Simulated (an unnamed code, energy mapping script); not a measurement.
# KCrBr3 in a distorted perovskite structure: exchange couplings from total energies (octahedra turned by 3°)

How strongly do the moments of KCrBr3 in a distorted perovskite structure couple under PBEsol+U (3.32 eV)? The plan is to run several orders and fit a Heisenberg model.

Method: PBEsol with U = 3.32 eV on Cr d, ortho-atomic projectors; plane waves, U on orthogonalised atomic orbitals unless named otherwise, collinear spin, no spin–orbit coupling, in the unnamed code.

## (1) Starting point

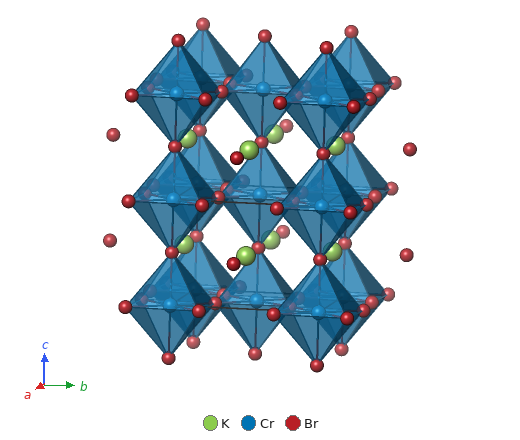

Start, viewed slightly off an axis; potassium green, chromium blue, bromine red. 1×1×2 cells are drawn. Some periodic images of atoms are drawn too.

As a file:

```cif
data_structure
_symmetry_space_group_name_H-M 'P 1'
_symmetry_Int_Tables_number 1
_cell_length_a 7.3821
_cell_length_b 7.3821
_cell_length_c 5.2271
_cell_angle_alpha 90.000
_cell_angle_beta 90.000
_cell_angle_gamma 90.000
_cell_volume 284.85
loop_
_atom_site_label
_atom_site_type_symbol
_atom_site_fract_x
_atom_site_fract_y
_atom_site_fract_z
_atom_site_occupancy
K1 K 0.00000 0.50000 0.50000 1
K2 K 0.50000 0.00000 0.50000 1
Cr3 Cr 0.00000 0.00000 0.00000 1
Cr4 Cr 0.50000 0.50000 0.00000 1
Br5 Br 0.00000 0.00000 0.50000 1
Br6 Br 0.50000 0.50000 0.50000 1
Br7 Br 0.26310 0.23690 0.00000 1
Br8 Br 0.73690 0.76310 0.00000 1
Br9 Br 0.23690 0.73690 0.00000 1
Br10 Br 0.76310 0.26310 0.00000 1
```

This cell was built for the study (perovskite prototype, lattice guessed from radii), not taken from an experiment; the compound need not form in this structure.

The parent cell was relaxed beforehand in the unnamed code under PBEsol with U = 3.15 eV on Cr d, ortho-atomic projectors, from parallel moments.

This cell differs from the relaxed one by: octahedra turned by 3°. The bonds from the magnetic cation to the anions keep their length, so the cell shrinks in the plane.

The U corrects the self-interaction that lets semilocal functionals spread d and f electrons too far. Its value here is typed, not computed.

## (2) A run to fix the orbital filling

A corrected shell can settle in several orbital fillings. One parallel run, with an occupation width a fifth wider than the orders use, therefore is to supply the occupation matrices. All orders start from them.

input.yaml

```yaml
crystal:
  lattice:
    - [5.2199246793, 5.2199246793, 0.0]
    - [-5.2199246793, 5.2199246793, 0.0]
    - [0.0, 0.0, 5.227088222]
  atoms:
    - { symbol: K, position: [0.0, 0.5, 0.5] }
    - { symbol: K, position: [0.5, 0.0, 0.5] }
    - { symbol: Cr, position: [0.0, 0.0, 0.0], spin: 3.0 }
    - { symbol: Cr, position: [0.5, 0.5, 0.0], spin: 3.0 }
    - { symbol: Br, position: [0.0, 0.0, 0.5] }
    - { symbol: Br, position: [0.5, 0.5, 0.5] }
    - { symbol: Br, position: [0.263101945, 0.236898055, 0.0] }
    - { symbol: Br, position: [0.736898055, 0.763101945, 0.0] }
    - { symbol: Br, position: [0.236898055, 0.736898055, 0.0] }
    - { symbol: Br, position: [0.763101945, 0.263101945, 0.0] }
magnetization:
  spin_polarized: true
kpoints:
  mp_grid: { grid: [5, 5, 7] }
hamiltonian:
  xc: pbesol
  hubbard:
    sites: [{ species: Cr, l: d, u_eff: 3.32 }]
    projectors: ortho-atomic
scf:
  occupations: { method: fermi_dirac, width: 0.06 }
output:
  eigenvalues: true
```

Started as:

```console
dft run input.yaml --threads 4 --pin off --max-ram 8192MiB --backend cpu --events-out ev --progress --plain --runs-dir out
```

Numbers of over 12 decimals in the logs are rounded to 6 here.

What it wrote:

```text
Engine: dft, aarch64-unknown-linux-gnu
Pseudopotentials: kind: paw
Pseudopotential: K, paw, valence charge 9, recommended cutoff 420 eV (normal), K.paw
Pseudopotential: Cr, paw, valence charge 14, recommended cutoff 420 eV (normal), Cr.paw
Pseudopotential: Br, paw, valence charge 7, recommended cutoff 420 eV (normal), Br.paw
Functional definition: PBEsol
  exchange = pbesol_x
  correlation = pbesol_c
Crystal: 10 atoms, lattice volume = 284.851 Å³
Basis set: ecut = 420 eV, 5553 PW (Γ)
Bands: 57, of which v1, the nominal top of the filled ones, is band 44 counted from 1 (43 counted from 0)
Symmetry: 16 space group operations
Space group: P4/mbm (ITA 127), of the structure as read, at distance tolerance 6.6e-5 Å
Magnetic group: BNS 127.387 (UNI 1047), of the structure as read, at distance tolerance 6.6e-5 Å
k-points: 24 of 175
Non-local potential: K, projectors of the file, l = 0: 3, l = 1: 2, l = 2: 2
Non-local potential: Cr, projectors of the file, l = 0: 3, l = 1: 2, l = 2: 3, l = 3: 1
Non-local potential: Br, projectors of the file, l = 0: 2, l = 1: 2, l = 2: 2
PAW form: soft (Blöchl's): semilocal exchange-correlation on the pseudo side does not see the compensation charge
PAW frozen core: K, regenerated for the run's functional, and the local potential with it (the file was generated under x = pbe(κ = 0.804, μ = 0.219515), c = pbe(β = 0.066725))
PAW frozen core: Cr, regenerated for the run's functional, and the local potential with it (the file was generated under x = pbe(κ = 0.804, μ = 0.219515), c = pbe(β = 0.066725))
PAW frozen core: Br, regenerated for the run's functional, and the local potential with it (the file was generated under x = pbe(κ = 0.804, μ = 0.219515), c = pbe(β = 0.066725))
PAW one-centre angular grid: K, 110 points (default); XC on 64 Gauss nodes
PAW one-centre angular grid: Cr, 590 points (default); XC on 64 Gauss nodes
PAW one-centre angular grid: Br, 110 points (default); XC on 64 Gauss nodes
Initial density: superposition of atomic densities (chi_scale 0.1, normalization cell, long waves kept (reshape's long-wave potential 0.00 eV rms))
Starting moments: Σ|m| = 6 μB on 2 of 10 sites
Initial wavefunctions: pseudopotential atomic-orbital guess
Functional: x = pbesol(κ = 0.804, μ = 0.123457), c = pbesol(β = 0.046)
SCF iter   1: F=—  HF=-26157.412132 eV  |F-HF|=—  |Δ(HF+E_count)|=         —  Δρ=4.40e-2 (↑4.40e-2 ↓1.96e-2)  dr2=7.43e0  dr2_m=1.73e0  M=8.000 μB ∫|m|=8.760 μB  β_m=1.00  ethr=3.10e-3  ⟨swp⟩=11.7  Hψ=13939  notcnv=0  defer=23
preconditioner: auto → Kerker (q_TF=auto, 2.243 Å⁻¹)  [metal: Δε(μ)=0.026 eV  Ē_g=10.584 eV  σ=0.060 eV  W_gap=0.11  n_scr=46 (ndim 8)  ℏωp=18.1 eV  f_vac=0.000  D(μ)=2.17/eV (n_scr^D=4)]
[...]
SCF iter  15: F=—  HF=-26156.866644 eV  |F-HF|=—  |Δ(HF+E_count)|=   1.99e-7  Δρ=7.06e-6 (↑7.06e-6 ↓4.10e-6)  dr2=5.33e-7  dr2_m=2.59e-8  M=8.000 μB ∫|m|=8.880 μB  β_m=0.89  ethr=3.85e-9  ⟨swp⟩=2.1  Hψ=3375  notcnv=0  defer=193
SCF iter  16: F=-26156.866644 eV  HF=-26156.866644 eV  |F-HF|=2.60e-8  |Δ(HF+E_count)|=   1.76e-7  Δρ=2.40e-6 (↑2.40e-6 ↓1.46e-6)  dr2=7.46e-8  dr2_m=2.15e-9  M=8.000 μB ∫|m|=8.880 μB  ethr=1.14e-10  ⟨swp⟩=14.7  Hψ=12598  notcnv=0
SCF 1 converged in 16 iterations: F = -26156.866644 eV  dr2 = 7.46e-8
[...]
Symmetry: 8 space group operations
k-points: 36 of 175
[...]
Starting moments: Σ|m| = 6 μB on 2 of 10 sites; this step starts from the density that it was given
[...]
spin=Collinear: Kerker preconditioning applied to the charge; magnetization (m = ρ↑ − ρ↓) channel mixes plain (no charge-response kernel on spin).
[...]
an SCF along what the orbitals of the run's state read of its open shells (or to have them read: on a GPU, or by another smearing), with 8 of the crystal's symmetry operations given up (36 k-points in place of 24), reached no lower state that the run goes on to. This is no proof of a minimum
SCF converged after 16 iterations
Magnetization: 8.0000 μB (48.0000 up, 40.0000 down)
Absolute magnetization: 8.8658 μB (∫|ρ↑−ρ↓|, with the PAW one-centre terms)
Spin contamination: 0.2482 ħ² per cell (⟨S²⟩ above its minimum at these occupations)
Per-site moments (μB) at R_I (Å): [(0.00270878, 1.484268), (0.00270878, 1.484268), (3.703407, 1.078087), (3.703407, 1.078087), (-0.055008, 1.078087), (-0.055008, 1.078087), (-0.055556, 1.078087), (-0.055556, 1.078087), (-0.055556, 1.078087), (-0.055556, 1.078087)]
Free energy (F): -26156.866644 eV
Harris-Foulkes:  -26156.866644 eV  (|F-HF|=2.60e-8)
Internal energy: -26156.845022 eV  (E = F + TS)
E sigma→0 (E₀):  -26156.855833 eV
Entropy (-TS):   -0.021622 eV (-2.162 meV/atom)
Fermi energy:    4.676355 eV
--- Per-component energies (eV) ---
  E_band       = -946.115694
  E_kinetic    = 1992.871925
  E_local      = -7310.242650  (includes V_loc(G=0)·N_el)
  E_nonlocal   = 626.368816
  E_hartree    = 2839.061843
  E_xc         = -2109.785553
  E_vxc        = -1300.596763  (∫ρ·V_xc dr)
  E_hubbard    = 2.469682  (on-site DFT+U / exact-exchange correction)
  E_vhub       = -10.849171  (the Hubbard potential's part of the band-sum identity)
  E_paw        = -17086.323833  (= ΣΔE_a)
  E_vpaw       = -621.796994  (= ΣTr[D̂ρ^β])
  E_aug_tail   = 0.000705  (compensation charges beyond the density's cutoff)
  E_ewald      = -5112.355348
  E_core_change = 1.089391  (= ΣΔE_core)
  E_smearing   = -0.021622  (= −TS)
  E_closure    = -0.000000  (closes the sum)
  Σ components = -26156.866644   (vs F -26156.866644, Δ=0.00e0)
--- Band table (eV; the first three rows and the last of 48) ---
  k-point 0 ↑: bands = [... 40 lower, 3.0141, 3.0141, 3.2006, 3.3610, 3.3940, 3.3940, 3.5486, 3.5722, ... 9 higher]
  k-point 1 ↑: bands = [... 40 lower, 3.0731, 3.0731, 3.2124, 3.3889, 3.3889, 3.3999, 3.5491, 3.9433, ... 9 higher]
  k-point 2 ↑: bands = [... 40 lower, 3.2411, 3.2579, 3.2579, 3.3834, 3.3834, 3.4153, 3.5508, 4.2759, ... 9 higher]
  k-point 23 ↓: bands = [... 40 lower, 8.3660, 8.4844, 8.9710, 9.0136, 9.0156, 9.0535, 9.1937, 9.2591, ... 9 higher]
Occupation matrices written to <dir>
```

The job ended after 96 s (4 threads of Arm Neoverse V1, shared host; peak memory 2.8 GiB; 6.2 min of CPU time).

Reading the cycles: dr2 is the Hartree energy of the density residual (eV), the measure of convergence; HF is the Harris–Foulkes estimate of the energy, which meets the free energy F at convergence.

This step gave:

| Property | Result |
| --- | --- |
| final state | ferromagnetic |
| electrons in the corrected shells | 4.756, 4.756 e |
| largest moment | 3.703 μB |

## (3) Parallel start in cell A (10 atoms)

Each cell gets its own parallel run on the same mesh, so that most of the mesh error cancels in the differences.

This run holds the same structure in another cell (a 7.382 → 5.227 Å, c 5.227 → 7.382 Å).

input.yaml

```yaml
crystal:
  lattice:
    - [0.0, 0.0, 5.227088222]
    - [5.2199246793, 5.2199246793, 0.0]
    - [-5.2199246793, 5.2199246793, 0.0]
  atoms:
    - { symbol: K, position: [0.5, 0.0, 0.5] }
    - { symbol: K, position: [0.5, 0.5, 0.0] }
    - { symbol: Cr, position: [0.0, 0.0, 0.0], spin: 3.0 }
    - { symbol: Cr, position: [0.0, 0.5, 0.5], spin: 3.0 }
    - { symbol: Br, position: [0.5, 0.0, 0.0] }
    - { symbol: Br, position: [0.5, 0.5, 0.5] }
    - { symbol: Br, position: [0.0, 0.263101945, 0.236898055] }
    - { symbol: Br, position: [0.0, 0.736898055, 0.763101945] }
    - { symbol: Br, position: [0.0, 0.236898055, 0.736898055] }
    - { symbol: Br, position: [0.0, 0.763101945, 0.263101945] }
magnetization:
  spin_polarized: true
kpoints:
  mp_grid: { grid: [7, 5, 5] }
hamiltonian:
  xc: pbesol
  hubbard:
    sites:
      - { species: Cr, l: d, u_eff: 3.32 }
      - { site: 2, l: d, u_eff: 3.32, starting_ns: [{ spin: up, occupation_matrix: cr3_major }, { spin: down, occupation_matrix: cr3_minor }] }
      - { site: 3, l: d, u_eff: 3.32, starting_ns: [{ spin: up, occupation_matrix: cr4_major }, { spin: down, occupation_matrix: cr4_minor }] }
    projectors: ortho-atomic
    occupation_matrices:
      cr3_major:
        matrix:
          - [0.715, 0.0, 0.0, 0.0, 0.0]
          - [0.0, 0.994, 0.0, 0.0, 0.0]
          - [0.0, 0.0, 0.994, 0.0, 0.0]
          - [0.0, 0.0, 0.0, 0.714, 0.031]
          - [0.0, 0.0, 0.0, 0.031, 0.99]
      cr3_minor:
        matrix:
          - [0.115, 0.0, 0.0, 0.0, 0.0]
          - [0.0, 0.039, 0.0, 0.0, 0.0]
          - [0.0, 0.0, 0.039, 0.0, 0.0]
          - [0.0, 0.0, 0.0, 0.115, -0.007]
          - [0.0, 0.0, 0.0, -0.007, 0.039]
      cr4_major:
        matrix:
          - [0.715, 0.0, 0.0, 0.0, 0.0]
          - [0.0, 0.994, 0.0, 0.0, 0.0]
          - [0.0, 0.0, 0.994, 0.0, 0.0]
          - [0.0, 0.0, 0.0, 0.714, -0.031]
          - [0.0, 0.0, 0.0, -0.031, 0.99]
      cr4_minor:
        matrix:
          - [0.115, 0.0, 0.0, 0.0, 0.0]
          - [0.0, 0.039, 0.0, 0.0, 0.0]
          - [0.0, 0.0, 0.039, 0.0, 0.0]
          - [0.0, 0.0, 0.0, 0.115, 0.007]
          - [0.0, 0.0, 0.0, 0.007, 0.039]
scf:
  occupations: { method: fermi_dirac, width: 0.05 }
output:
  eigenvalues: true
```

What it wrote:

```text
[...]
Crystal: 10 atoms, lattice volume = 284.851 Å³
Basis set: ecut = 420 eV, 5553 PW (Γ)
Bands: 57, of which v1, the nominal top of the filled ones, is band 44 counted from 1 (43 counted from 0)
Symmetry: 16 space group operations
[...]
k-points: 24 of 175
[...]
Starting moments: Σ|m| = 6 μB on 2 of 10 sites
[...]
SCF iter   1: F=—  HF=-26157.924328 eV  |F-HF|=—  |Δ(HF+E_count)|=         —  Δρ=4.20e-2 (↑4.20e-2 ↓2.03e-2)  dr2=6.43e0  dr2_m=1.72e0  M=8.000 μB ∫|m|=8.755 μB  β_m=1.00  ethr=3.10e-3  ⟨swp⟩=11.9  Hψ=14004  notcnv=0  defer=15
[...]
SCF iter   7: F=—  HF=-26156.845237 eV  |F-HF|=—  |Δ(HF+E_count)|=   2.50e-2  Δρ=4.72e-4 (↑4.72e-4 ↓3.32e-4)  dr2=2.12e-3  dr2_m=4.49e-5  M=8.000 μB ∫|m|=8.872 μB  β_m=0.30  ethr=1.33e-5  ⟨swp⟩=2.1  Hψ=4727  notcnv=0  defer=202
[...]
spin-set hold released at iteration 7 (site moments contracting): the magnetisation degrees of freedom join the quasi-Newton model from the next iteration; the mixer history was flushed
SCF iter   8: F=—  HF=-26156.854066 eV  |F-HF|=—  |Δ(HF+E_count)|=   8.83e-3  Δρ=2.65e-4 (↑2.65e-4 ↓2.62e-4)  dr2=1.26e-3  dr2_m=3.31e-6  M=8.000 μB ∫|m|=8.876 μB  β_m=0.65  ethr=2.41e-6  ⟨swp⟩=1.6  Hψ=3056  notcnv=0  defer=198
[...]
SCF iter  14: F=-26156.863235 eV  HF=-26156.863235 eV  |F-HF|=8.82e-9  |Δ(HF+E_count)|=   8.30e-8  Δρ=2.39e-6 (↑2.39e-6 ↓1.30e-6)  dr2=4.10e-8  dr2_m=1.38e-9  M=8.000 μB ∫|m|=8.880 μB  ethr=1.14e-10  ⟨swp⟩=16.1  Hψ=10656  notcnv=0
SCF 1 converged in 14 iterations: F = -26156.863235 eV  dr2 = 4.10e-8
[...]
SCF converged after 14 iterations
Magnetization: 8.0000 μB (48.0000 up, 40.0000 down)
Absolute magnetization: 8.8657 μB (∫|ρ↑−ρ↓|, with the PAW one-centre terms)
[...]
Per-site moments (μB) at R_I (Å): [(0.00270994, 1.484268), (0.00270994, 1.484268), (3.703398, 1.078087), (3.703398, 1.078087), (-0.055114, 1.078087), (-0.055114, 1.078087), (-0.055466, 1.078087), (-0.055466, 1.078087), (-0.055466, 1.078087), (-0.055466, 1.078087)]
Free energy (F): -26156.863235 eV
[...]
Internal energy: -26156.847187 eV  (E = F + TS)
E sigma→0 (E₀):  -26156.855211 eV
Entropy (-TS):   -0.016049 eV (-1.605 meV/atom)
Fermi energy:    4.676257 eV
[...]
--- Specified on-site occupations, and those of the state reported ---
  electrons in the specified blocks: 9.5080 specified, 9.5114 found
  site 3 (l=d) ↑: largest change of an orbital's occupation 0.0017; electrons 4.4070 specified, 4.4079 found; spectral distance 0.0021
[...]
site 3 (l=d) ↓: largest change of an orbital's occupation 0.0006; electrons 0.3470 specified, 0.3478 found; spectral distance 0.0007
[...]
--- Band table (eV; the first three rows and the last of 48) ---
  k-point 0 ↑: bands = [... 40 lower, 3.0141, 3.0141, 3.2014, 3.3622, 3.3938, 3.3938, 3.5450, 3.5746, ... 9 higher]
  k-point 1 ↑: bands = [... 40 lower, 2.8002, 3.0545, 3.1919, 3.2975, 3.3484, 3.3632, 3.6435, 3.8069, ... 9 higher]
  k-point 2 ↑: bands = [... 40 lower, 3.0041, 3.0438, 3.0933, 3.1622, 3.2152, 3.2788, 3.7324, 3.7819, ... 9 higher]
  k-point 23 ↓: bands = [... 40 lower, 8.3672, 8.4856, 8.9719, 9.0131, 9.0151, 9.0545, 9.1931, 9.2584, ... 9 higher]
Occupation matrices written to <dir>
```

Elapsed: 21 s, on 4 threads; peak memory 1.1 GiB; 75 s of CPU time.

Spin moment in the sphere by atom:

```
atom  spin moment in the sphere (μB)
  K1                            0.00
  K2                            0.00
 Cr3                            3.70
 Cr4                            3.70
 Br5                           -0.06
 Br6                           -0.06
 Br7                           -0.06
 Br8                           -0.06
 Br9                           -0.06
Br10                           -0.06
```

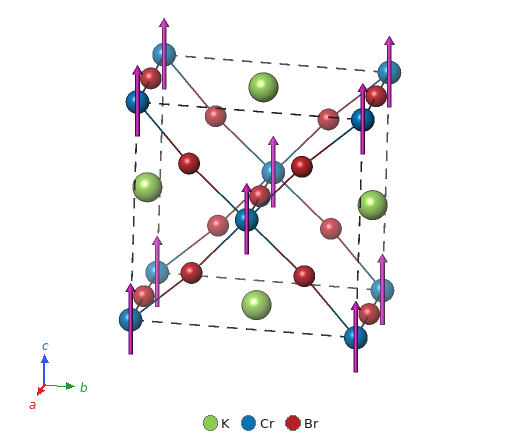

Spin moment in the sphere as arrows, the longest 3.70 μB. Up and down stand for the sign. Arrows give size and sign along the axis of quantisation, drawn up and down the page. Some periodic images of atoms are drawn too.

The run ends ferromagnetic.

(Continued in part 2 of 2.)

[Logs and program files are shortened in this print: banners, set-up blocks, solver, clock and traceback lines can be left out without a mark of their own.]

[Logs are printed without paths, hosts, clocks, repeated set-up lines and the standing remarks that a program may print on its own settings, such as how far it seeks lower states.]

[Hosts, paths, dates, database ids (printed as entryN), source tags and the programs' standing remarks are cut or masked in the printed files.]

[Where a cell is said to come from a database of computed structures, the database is the Materials Project.]
